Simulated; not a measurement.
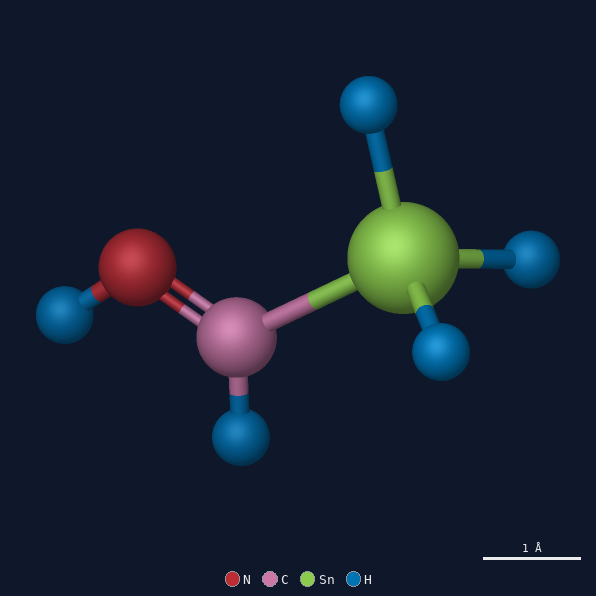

The structure as it stands in the input.

The calculation was set up as follows.

```yaml
crystal:
  periodic: [false, false, false]
  atoms:
    - {symbol: N, position_ang: [-1.283920, 0.969689, -0.850698]}
    - {symbol: C, position_ang: [-0.461761, 0.008763, -0.832759]}
    - {symbol: Sn, position_ang: [0.756228, -0.274948, 0.925578]}
    - {symbol: H, position_ang: [-1.804204, 1.006392, -1.731820]}
    - {symbol: H, position_ang: [-0.344373, -0.685934, -1.678574]}
    - {symbol: H, position_ang: [0.349660, 0.917880, 2.066235]}
    - {symbol: H, position_ang: [2.404842, -0.160536, 0.490103]}
    - {symbol: H, position_ang: [0.475528, -1.838408, 1.556235]}
basis:
  gaussian: {orbitals: def2-SVP}
hamiltonian: {xc: {name: r2SCAN}, dispersion: d3bjatm}
md: {timestep: 2 fs, n_steps: 20, ensemble: nve, temperature: 1500, initial_velocities: maxwell_boltzmann, seed: 460}
```

Command:

```sh
dft run in.yaml --threads 2 --pin off --events-out ev --progress --plain --max-ram 4352MiB
```

Result (its end):

```
mean field -8435.89377926 eV, -310.0133783336 hartree, gradient 1.6e-5 eV, S^2 0.000000; 1 other end points of the search recorded, 0 dependent functions left out
the calculation of the forces begins
reference -8435.89379052 eV, -310.0133787473 hartree; 20, 20 occupied and 59, 59 virtual orbitals, 911 factors
md step    20: t =    40.00 fs  T =   691.9 K  F+E_penalty+E_count = -8435.93153512 eV  E_kin = 0.536644 eV  conserved = -8435.39489099 eV  (29 SCF iters, 3 dispersion substeps)
Total energy: -8435.93154638 eV, -310.0147662497 hartree
Atom 0 at    -1.356736     0.993264    -0.908321 Å, force     0.820527    -1.308605     0.391170 eV/Å
Atom 1 at    -0.455724     0.073166    -0.869421 Å, force    -0.013146     0.948914     0.835645 eV/Å
Atom 2 at     0.765389    -0.284856     0.934527 Å, force     0.509366     1.041022     0.134346 eV/Å
Atom 3 at    -1.935403     0.723359    -1.700803 Å, force    -0.502167     0.567743    -0.728015 eV/Å
Atom 4 at    -0.338125    -0.701196    -1.645049 Å, force    -0.157988    -0.273179    -0.243361 eV/Å
Atom 5 at     0.706421     0.993761     2.142683 Å, force    -0.671498    -0.519434    -0.203845 eV/Å
Atom 6 at     2.521985     0.133453     0.761230 Å, force    -0.781380    -1.022271    -0.260831 eV/Å
Atom 7 at    -0.012352    -1.838076     1.327825 Å, force     0.796287     0.565811     0.074891 eV/Å
Dipole moment:     0.012014    -0.401948    -0.251582 e Å
```

The run converged.

The run behind this (8 atoms in its input) needed 47 s on 2 threads of Arm Neoverse V1. The host was shared, and the program was a development build.
